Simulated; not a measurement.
# Gaps and decay in MoS2/WS2 stacks, part 2 of 5

How do the layer thicknesses change the gap of MoS2/WS2? The crystals are MoS2 3R layers and WS2 3R layers, on a common net of side 3.17 Å (+0.0 % and +0.0 % against typed lattice constants near PBE's). Layer spacings come from each crystal relaxed along the normal on that net, and the joins take the mean spacing. The stacks are then relaxed. The first steps treat the bulk crystals alone.

PBE+D3(BJ) DFT, plane waves, PAW files (the session's first sound run).

So far, gap on the k-mesh (eV): step 3 (the bulk crystal and its band edges, crystal MoS2 3R layers) 0.775.

## Step 4: Relaxing along the normal, crystal WS2 3R layers

This step: PBE+D3(BJ) DFT, plane waves, PAW files.

System of this step: WS2. It takes space group R3m (No. 160, trigonal). Conventional cell: a = 3.170 Å, b = 3.170 Å, c = 18.500 Å, α = 90.00°, β = 90.00°, γ = 120.00°. Nearest to S lie 3 W at 2.41 Å. W has 6 S at 2.41 Å nearest. Nearest to S lie 3 W at 2.41 Å. Farther neighbours and most contacts between anions are not listed.

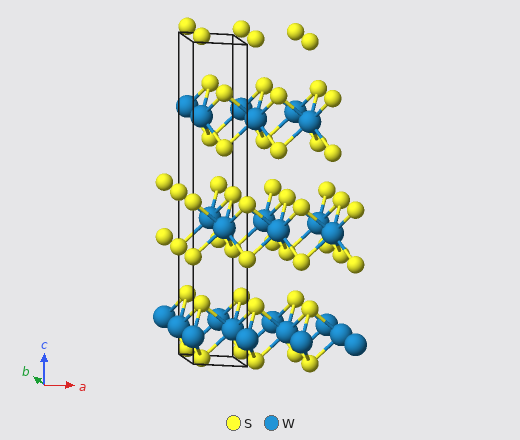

The cell of this step (sulfur yellow, tungsten blue). Bonds to atoms that aren't drawn are left out. 3×2×1 cells are drawn. Some periodic images of atoms are drawn too.

The crystal is held to the common net and relaxed along the normal.

input.yaml

```yaml
crystal:
  lattice:
    - [3.17, 0.0, 0.0]
    - [-1.585, 2.74530053, 0.0]
    - [0.0, 0.0, 18.5]
  atoms:
    - { symbol: S, position: [0.3333333333, 0.6666666667, 0.0] }
    - { symbol: W, position: [0.0, 0.0, 0.0848648649] }
    - { symbol: S, position: [0.3333333333, 0.6666666667, 0.1697297297] }
    - { symbol: S, position: [0.0, 0.0, 0.3333333333] }
    - { symbol: W, position: [0.6666666667, 0.3333333333, 0.4181981982] }
    - { symbol: S, position: [0.0, 0.0, 0.5030630631] }
    - { symbol: S, position: [0.6666666667, 0.3333333333, 0.6666666667] }
    - { symbol: W, position: [0.3333333333, 0.6666666667, 0.7515315315] }
    - { symbol: S, position: [0.6666666667, 0.3333333333, 0.8363963964] }
kpoints:
  mp_grid: { grid: [8, 8, 2] }
scf:
  occupations: { method: fixed }
  max_iter: 120
hamiltonian:
  xc: pbe
  dispersion: d3bj
output: {}
relax:
  f_tol: 0.01
  max_steps: 40
  cell: { fix: [a, b, angles] }
```

Launch:

```
$ dft run input.yaml --threads 8 --pin off --max-ram 20480MiB --backend cpu --events-out ev --progress --plain --runs-dir out
```

Numbers of over 12 decimals in the logs are rounded to 6 here.

Log:

```text
[...]
Crystal: 9 atoms, lattice volume = 160.998 Å³
Basis set: ecut = 420 eV, 3157 PW (Γ), exchange–correlation on 48×48×250 points (8 copies of the dense FFT grid, shifted against one another)
Bands: 48, of which v1, the nominal top of the filled ones, is band 39 counted from 1 (38 counted from 0)
Symmetry: 18 space group operations
[...]
k-points: 20 of 128 (time reversal used)
[...]
SCF iter   1: F=—  HF=-36577.943566 eV  |F-HF|=—  |Δ(HF+E_count)|=         —  Δρ=5.12e-3  dr2=2.04e-2  ethr=1.77e-3  ⟨swp⟩=5.0  Hψ=3527  notcnv=0  defer=102
[...]
SCF iter   6: F=-36577.958153 eV  HF=-36577.958153 eV  |F-HF|=3.16e-8  |Δ(HF+E_count)|=   4.40e-7  Δρ=5.78e-6  dr2=8.15e-8  ethr=1.28e-10  ⟨swp⟩=5.0  Hψ=3662  notcnv=0
SCF 1 converged in 6 iterations: F = -36577.958153 eV  dr2 = 8.15e-8
[...]
relax step   1: F+E_penalty+E_count = -36577.95815296 eV  Δ(F+E_penalty+E_count) = +0.000e0 eV  max|allowed force component| = 2.746e-2 eV/Å  Δτ_max = 0.0000 Å  P = -1.205 GPa  Ω = 160.998 Å³  fix = [a, b, alpha, beta, gamma]  reactions: a -1.355, b -1.355 GPa  (6 SCF iters, dr2 threshold 1.00e-7 eV, accepted)
Crystal: 9 atoms, lattice volume = 155.289 Å³
Basis set: ecut = 420 eV, 3035 PW (Γ), exchange–correlation on 48×48×250 points (8 copies of the dense FFT grid, shifted against one another)
[...]
SCF iter   6: F=-36577.965947 eV  HF=-36577.965946 eV  |F-HF|=3.58e-7  |Δ(HF+E_count)|=   7.25e-6  Δρ=9.66e-6  dr2=1.84e-7  ethr=1.15e-9  ⟨swp⟩=4.0  Hψ=3812  notcnv=0
SCF 2 converged in 6 iterations: F = -36577.965947 eV  dr2 = 1.84e-7
relax step   2: F+E_penalty+E_count = -36577.96594673 eV  Δ(F+E_penalty+E_count) = -7.794e-3 eV  max|allowed force component| = 7.344e-2 eV/Å  Δτ_max = 0.0570 Å  P = -0.706 GPa  Ω = 155.289 Å³  energy of the carried Pulay correction = +1.022e-3 eV  fix = [a, b, alpha, beta, gamma]  reactions: a -1.202, b -1.202 GPa  (6 SCF iters, dr2 threshold 9.00e-7 eV, accepted)
Crystal: 9 atoms, lattice volume = 157.729 Å³
Basis set: ecut = 420 eV, 3061 PW (Γ), exchange–correlation on 48×48×250 points (8 copies of the dense FFT grid, shifted against one another)
[...]
SCF iter   6: F=-36577.971353 eV  HF=-36577.971353 eV  |F-HF|=2.90e-8  |Δ(HF+E_count)|=   2.02e-6  Δρ=6.19e-6  dr2=8.32e-8  ethr=4.32e-10  ⟨swp⟩=5.5  Hψ=3577  notcnv=0
SCF 3 converged in 6 iterations: F = -36577.971353 eV  dr2 = 8.32e-8
relax step   3: F+E_penalty+E_count = -36577.97135333 eV  Δ(F+E_penalty+E_count) = -5.407e-3 eV  max|allowed force component| = 5.361e-2 eV/Å  Δτ_max = 0.0283 Å  P = -0.622 GPa  Ω = 157.729 Å³  energy of the carried Pulay correction = +5.807e-4 eV  fix = [a, b, alpha, beta, gamma]  reactions: a -1.067, b -1.067 GPa  (6 SCF iters, dr2 threshold 3.37e-7 eV, accepted)
[...]
relax step   4: F+E_penalty+E_count = -36577.97181471 eV  Δ(F+E_penalty+E_count) = -4.614e-4 eV  max|allowed force component| = 3.594e-3 eV/Å  Δτ_max = 0.0050 Å  P = -0.785 GPa  Ω = 157.430 Å³  energy of the carried Pulay correction = +6.344e-4 eV  fix = [a, b, alpha, beta, gamma]  reactions: a -1.181, b -1.181 GPa  (5 SCF iters, dr2 threshold 1.80e-7 eV, accepted)
[...]
SCF iter   6: F=-36577.971232 eV  HF=-36577.971232 eV  |F-HF|=7.28e-12  |Δ(HF+E_count)|=  1.31e-10  Δρ=6.03e-8  dr2=7.90e-12  ethr=1.00e-12  ⟨swp⟩=5.0  Hψ=3199  notcnv=0
SCF 5 converged in 6 iterations: F = -36577.971232 eV  dr2 = 7.90e-12
relax step   5: F+E_penalty+E_count = -36577.97123179 eV  Δ(F+E_penalty+E_count) = +5.829e-4 eV  max|allowed force component| = 3.616e-3 eV/Å  Δτ_max = 0.0000 Å  P = -0.786 GPa  Ω = 157.430 Å³  fix = [a, b, alpha, beta, gamma]  reactions: a -1.181, b -1.181 GPa  stress off target by 3.96e-3 GPa on what of the cell is left free  SCF on the basis re-selected at this cell (its energy is not comparable with the rows above)  (6 SCF iters)
[...]
SCF converged after 6 iterations
Free energy (F): -36577.971232 eV
[...]
Internal energy: -36577.971232 eV  (E = F + TS)
E sigma→0 (E₀):  -36577.971232 eV
Fermi energy:    12.105882 eV
[...]
--- Forces (eV/Å), atoms counted from 1 ---
  atom   1  S      0.00000000     0.00000000    -0.00336139
  atom   2  W      0.00000000    -0.00000000     0.00361552
  atom   3  S      0.00000000     0.00000000    -0.00025473
  atom   4  S      0.00000000     0.00000000    -0.00336139
  atom   5  W     -0.00000000    -0.00000000     0.00361552
  atom   6  S      0.00000000     0.00000000    -0.00025473
  atom   7  S      0.00000000    -0.00000000    -0.00336139
  atom   8  W     -0.00000000    -0.00000000     0.00361552
  atom   9  S      0.00000000     0.00000000    -0.00025473
  max |Σ_I F_I| component: 1.78e-6 eV/Å
--- Stress (GPa, compression-positive) ---
       -1.181034      -0.000000       0.000000
        0.000000      -1.181034       0.000000
       -0.000000       0.000000       0.003962
  P = ⅓ Tr σ = -0.7860 GPa (-7.860 kbar)
--- Relaxed structure (4 steps of the walk, 4 accepted, 1 SCFs on fresh bases) ---
[...]
cell:  # Å, volume = 157.4296 Å³
    - [3.170000, 0, 0]
    - [-1.585000, 2.745301, 0]
    - [0, 0, 18.089944]
  atoms:
    - { symbol: S, position: [0.333333, 0.666667, -0.00180375] }
    - { symbol: W, position: [0, 0, 0.084838] }
    - { symbol: S, position: [0.333333, 0.666667, 0.171560] }
    - { symbol: S, position: [0, 0, 0.331530] }
    - { symbol: W, position: [0.666667, 0.333333, 0.418171] }
    - { symbol: S, position: [0, 0, 0.504894] }
    - { symbol: S, position: [0.666667, 0.333333, 0.664863] }
    - { symbol: W, position: [0.333333, 0.666667, 0.751505] }
    - { symbol: S, position: [0.666667, 0.333333, 0.838227] }
```

Wall time 11 s (8 threads of Intel Xeon at 2.70GHz, shared host); peak memory 0.69 GiB.

Relaxation path:

```tsv
step	energy less that of the first step (eV)	largest force component (eV/Å)	pressure (GPa)	volume (Å³)
1	0.0000	0.0275	-1.20	161.00
2	-0.0078	0.0734	-0.71	155.29
3	-0.0132	0.0536	-0.62	157.73
4	-0.0137	0.0036	-0.79	157.43
5*	-0.0131	0.0036	-0.79	157.43
```

Relaxation steps marked * repeat the geometry before them on a plane-wave basis chosen anew for their cell, so energy and pressure can jump there.

The run keeps the 18 symmetry operations that it works with, so distortions that break them were not tested.

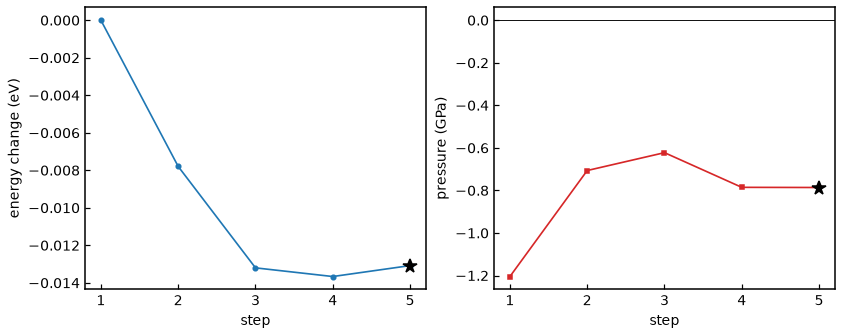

Energy and pressure along the relaxation. Stars mark steps on a basis chosen anew.

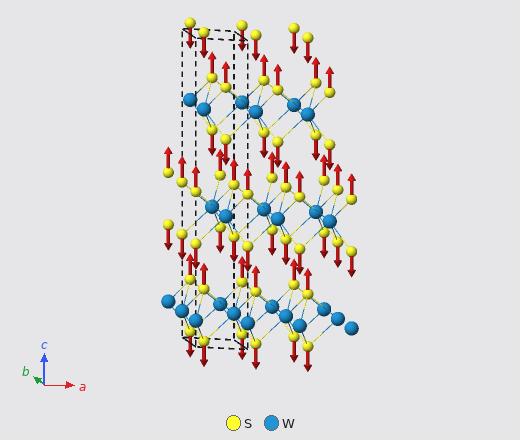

Displacements in the relaxation, exaggerated, measured against the changing cell; the longest in the cell stands for 0.03 Å. Bonds to atoms that aren't drawn are left out. 3×2×1 cells are drawn. Some periodic images of atoms are drawn too.

```tsv
conventional cell, symmetrised	before	after	change
a (Å)	3.170	3.170	+0.0 %
b (Å)	3.170	3.170	+0.0 %
c (Å)	18.500	18.090	-2.2 %
volume (Å³/atom)	17.89	17.49	-2.2 %
```

The atoms that moved most (Å, as changes of fractional coordinates times the final cell):

```tsv
atom	dx	dy	dz	length
S3	0.000	0.000	0.033	0.033
S6	0.000	0.000	0.033	0.033
S9	0.000	0.000	0.033	0.033
S7	0.000	0.000	-0.033	0.033
S4	0.000	0.000	-0.033	0.033
S1	0.000	0.000	-0.033	0.033
```

Numbers from this step:

```
free energy  : -36577.9712 eV
Fermi energy : 12.11 eV
pressure     : -0.7860 GPa
```

The relaxation ends with a largest force component of 0.0036 eV/Å.

## Step 5: The bulk crystal and its band edges, crystal WS2 3R layers

This step: PBE DFT, plane waves, PAW files.

The band edges of the next crystal.

input.yaml

```yaml
crystal:
  lattice:
    - [3.17, 0.0, 0.0]
    - [-1.585, 2.74530053, 0.0]
    - [0.0, 0.0, 18.0899439406]
  atoms:
    - { symbol: S, position: [0.3333333333, 0.6666666667, -0.0018037462] }
    - { symbol: W, position: [0.0, 0.0, 0.0848378631] }
    - { symbol: S, position: [0.3333333333, 0.6666666667, 0.1715604777] }
    - { symbol: S, position: [0.0, 0.0, 0.3315295871] }
    - { symbol: W, position: [0.6666666667, 0.3333333333, 0.4181711964] }
    - { symbol: S, position: [0.0, 0.0, 0.5048938111] }
    - { symbol: S, position: [0.6666666667, 0.3333333333, 0.6648629204] }
    - { symbol: W, position: [0.3333333333, 0.6666666667, 0.7515045298] }
    - { symbol: S, position: [0.6666666667, 0.3333333333, 0.8382271444] }
kpoints:
  mp_grid: { grid: [12, 12, 2] }
  band_path: { path: [VBM, CBM], npoints: 24 }
scf:
  occupations: { method: fixed }
  max_iter: 120
hamiltonian:
  xc: pbe
output:
  eigenvalues: true
checkpoint:
  write: WS2.run
  compress: false
  write_wavefunctions: false
```

Log:

```text
[...]
Crystal: 9 atoms, lattice volume = 157.430 Å³
Basis set: ecut = 420 eV, 3049 PW (Γ)
Bands: 48, of which v1, the nominal top of the filled ones, is band 39 counted from 1 (38 counted from 0)
Symmetry: 18 space group operations
[...]
k-points: 38 of 288 (time reversal used)
[...]
SCF iter   1: F=—  HF=-36574.050516 eV  |F-HF|=—  |Δ(HF+E_count)|=         —  Δρ=5.09e-3  dr2=1.55e-2  ethr=1.77e-3  ⟨swp⟩=5.0  Hψ=6713  notcnv=0  defer=198
[...]
SCF iter   7: F=-36574.065912 eV  HF=-36574.065912 eV  |F-HF|=4.77e-9  |Δ(HF+E_count)|=   1.13e-7  Δρ=1.52e-6  dr2=5.77e-9  ethr=1.28e-10  ⟨swp⟩=8.9  Hψ=5869  notcnv=0
SCF 1 converged in 7 iterations: F = -36574.065912 eV  dr2 = 5.77e-9
[...]
SCF converged after 7 iterations
Free energy (F): -36574.065912 eV
[...]
Internal energy: -36574.065912 eV  (E = F + TS)
E sigma→0 (E₀):  -36574.065912 eV
Fermi energy:    12.105936 eV
[...]
--- Band table (eV; the first three rows and the last of 38) ---
  k-point 0: bands = [... 35 lower, 10.6931, 10.7859, 11.9715, 11.9715, 14.1600, 14.1600, 14.2240, 14.2240, ... 5 higher]
  k-point 1: bands = [... 35 lower, 9.7387, 11.5302, 11.5302, 12.1059, 14.1801, 14.1801, 14.1801, 14.1801, ... 5 higher]
  k-point 2: bands = [... 35 lower, 10.7668, 10.8165, 11.7547, 11.7630, 14.0827, 14.1527, 14.1614, 14.1637, ... 5 higher]
  k-point 37: bands = [... 35 lower, 8.9532, 11.3403, 11.3403, 11.3403, 13.1980, 13.1980, 13.1980, 14.5086, ... 5 higher]
```

The job ended after 20 s (8 threads; peak memory 0.75 GiB).

This step gave:

```
free energy         : -36574.0659 eV
gap on the k-mesh   : 0.9105 eV
gap on path         : 0.8970 eV, by band count; negative where bands overlap
edge places on path : 0, 0.7280 1/A along the path
```

The electronic bands at the labelled points (eV, zero at the Fermi level (highest filled level under fixed occupations); v1 is the highest filled band, c1 the lowest empty one):

```tsv
point	v4	v3	v2	v1	c1	c2	c3	c4
VBM	-2.37	-0.58	-0.57	0.00	2.07	2.07	2.07	2.07
CBM	-1.97	-1.69	-1.69	-1.62	0.90	1.48	1.48	2.05
```

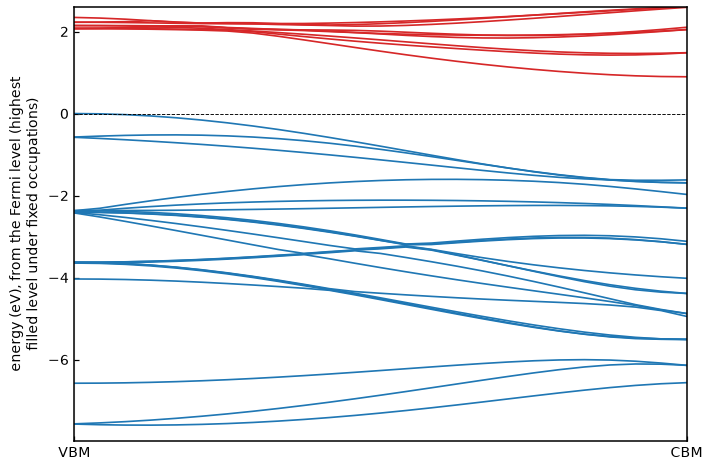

Electronic bands along the path; lines of filled and empty bands in two colours.

The searched edges give 0.897 eV, against 0.911 eV on the mesh.

## Step 6: Relaxing the interfaces, stack MoS2 3 / WS2 3, atomic layers of each crystal 3×3

This step: PBE+D3(BJ) DFT, plane waves, PAW files.

System of this step: MoS2 (3) / WS2 (3). The cell holds 6 atoms: 4 S, 1 Mo and 1 W. Cell: a = 3.170 Å, b = 3.170 Å, c = 12.149 Å, α = 97.5°, β = 82.5°, γ = 120.0°. Regions: 0: MoS2, 3 atoms (2 S and 1 Mo); 1: WS2, 3 atoms (2 S and 1 W). The structure's axis is c.

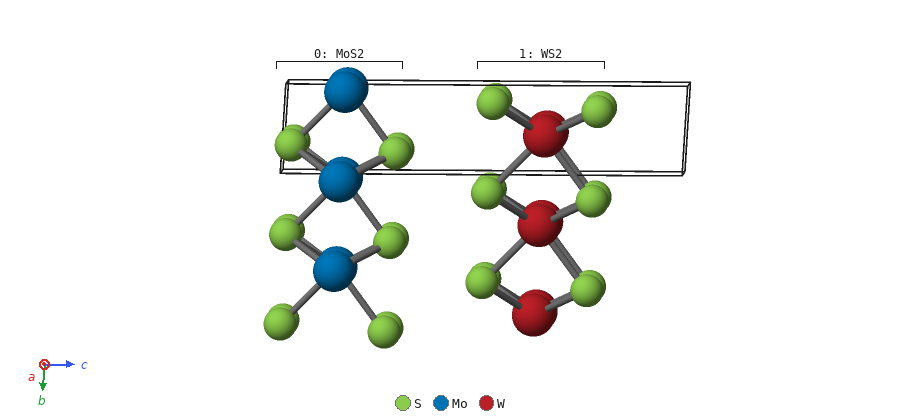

The cell of this step (sulfur green, molybdenum blue, tungsten red). Bonds to atoms that aren't drawn are left out. 2×3×1 cells are drawn.

The stack is relaxed at a fixed cell, since the spacings at the joins were only estimated. The total length stays as laid.

input.yaml

```yaml
crystal:
  lattice:
    - [3.17, 0.0, 0.0]
    - [-1.585, 2.74530053, 0.0]
    - [1.585, -0.9151001767, 12.0100509131]
  atoms:
    - { symbol: S, position: [0.3333333333, 0.6666666667, 0.0] }
    - { symbol: Mo, position: [-0.0432128277, 0.0432128277, 0.1296384832] }
    - { symbol: S, position: [0.2468599387, 0.7531400613, 0.259420184] }
    - { symbol: S, position: [-0.16638219, 0.16638219, 0.49914657] }
    - { symbol: W, position: [0.4567836382, 0.5432163618, 0.6296490855] }
    - { symbol: S, position: [-0.253424538, 0.253424538, 0.760273614] }
kpoints:
  mp_grid: { grid: [12, 12, 2] }
scf:
  occupations: { method: fixed }
  max_iter: 120
hamiltonian:
  xc: pbe
  dispersion: d3bj
output:
  eigenvalues: false
  forces: true
relax:
  f_tol: 0.02
  max_steps: 40
```

Log:

```text
Warning: crystal.symmetry: narrowed to the stabiliser of the k-point mesh — unitary ops 6 → 2; excluded 4 operations that carry a point of the 12×12×2 mesh (shift [0, 0, 0]) off the mesh (the run samples exactly the mesh kpoints.mp_grid names, as under crystal.symmetry.detect: false, and its converged state has the mesh's symmetry, not the crystal's; ε∞, the Born charges and the force constants of a linear response (`dielectric:` by the response, `phonons.method: dfpt`) are averaged over those of the crystal's operations that the state keeps within a tolerance, where `mesh_tensors`, `unaveraged_element` or `gamma_mean_max_change_ev_ang2` stands beside them; [rest of the remark cut]
settings of this run that can trade accuracy for cost: output.eigenvalues: false. Do not mix this run's numbers with those of runs without the same settings; the input reference describes each key
[...]
Crystal: 6 atoms, lattice volume = 104.519 Å³
Basis set: ecut = 420 eV, 2033 PW (Γ), exchange–correlation on 48×48×180 points (8 copies of the dense FFT grid, shifted against one another)
Bands: 32, of which v1, the nominal top of the filled ones, is band 26 counted from 1 (25 counted from 0)
Symmetry: 2 space group operations
k-points: 86 of 288 (time reversal used)
[...]
SCF iter   1: F=—  HF=-18956.697788 eV  |F-HF|=—  |Δ(HF+E_count)|=         —  Δρ=5.45e-3  dr2=3.52e-2  ethr=1.77e-3  ⟨swp⟩=5.0  Hψ=10991  notcnv=0  defer=297
[...]
SCF iter   6: F=-18956.704352 eV  HF=-18956.704351 eV  |F-HF|=8.56e-7  |Δ(HF+E_count)|=   1.38e-5  Δρ=5.31e-5  dr2=3.18e-6  ethr=1.92e-8  ⟨swp⟩=3.8  Hψ=10734  notcnv=0
SCF 1 converged in 6 iterations: F = -18956.704352 eV  dr2 = 3.18e-6
[...]
relax step   1: F+E_penalty+E_count = -18956.70435223 eV  Δ(F+E_penalty+E_count) = +0.000e0 eV  max|allowed force component| = 5.597e-3 eV/Å  Δτ_max = 0.0000 Å  (6 SCF iters, dr2 threshold 1.00e-5 eV, accepted)
[...]
SCF iter   4: F=-18956.704354 eV  HF=-18956.704354 eV  |F-HF|=1.38e-8  |Δ(HF+E_count)|=   1.28e-7  Δρ=3.13e-6  dr2=2.60e-8  ethr=1.92e-10  ⟨swp⟩=3.0  Hψ=10397  notcnv=0
SCF 2 converged in 4 iterations: F = -18956.704354 eV  dr2 = 2.60e-8
relax step   2: F+E_penalty+E_count = -18956.70435351 eV  Δ(F+E_penalty+E_count) = -1.280e-6 eV  max|allowed force component| = 5.410e-3 eV/Å  Δτ_max = 0.0000 Å  (4 SCF iters, accepted)
SCF converged after 4 iterations
Free energy (F): -18956.704354 eV
[...]
Internal energy: -18956.704354 eV  (E = F + TS)
E sigma→0 (E₀):  -18956.704354 eV
Fermi energy:    11.833203 eV
[...]
--- Forces (eV/Å), atoms counted from 1 ---
  atom   1  S      0.00017978    -0.00010380    -0.00035456
  atom   2  Mo     0.00012684    -0.00007323     0.00239562
  atom   3  S     -0.00031541     0.00018210    -0.00541024
  atom   4  S      0.00020076    -0.00011591    -0.00377008
  atom   5  W      0.00010518    -0.00006073     0.00421007
  atom   6  S     -0.00029728     0.00017164     0.00292602
  max |Σ_I F_I| component: 3.17e-6 eV/Å
--- Relaxed structure (2 steps of the walk, 2 accepted, 0 SCFs on fresh bases) ---
  F+E_penalty+E_count = -18956.70435351 eV   max|allowed force component| = 5.410e-3 eV/Å
  atoms:
    - { symbol: S, position: [0.333333, 0.666667, 0] }
    - { symbol: Mo, position: [-0.043213, 0.043213, 0.129638] }
    - { symbol: S, position: [0.246860, 0.753140, 0.259420] }
    - { symbol: S, position: [-0.16638219, 0.166382, 0.49914657] }
    - { symbol: W, position: [0.456784, 0.543216, 0.6296490855] }
    - { symbol: S, position: [-0.253425, 0.253425, 0.760273614] }
[...]
```

Run time: 6.9 s. Hardware: 8 threads; peak memory 0.64 GiB; 46 s of CPU time.

No atom moved by 0.005 Å in the relaxation.

This step gave:

| Quantity | Value |
| --- | --- |
| free energy | -18956.7044 eV |
| Fermi energy | 11.83 eV |

The largest force component on a free atom ends at 0.0054 eV/Å.

(Part 2 of 5 ends here.)

[Logs are printed without paths, hosts, clocks, repeated set-up lines and the standing remarks that a program may print on its own settings, such as how far it seeks lower states.]

[Hosts, paths, dates, database ids (printed as entryN), source tags and the programs' standing remarks are cut or masked in the printed files.]
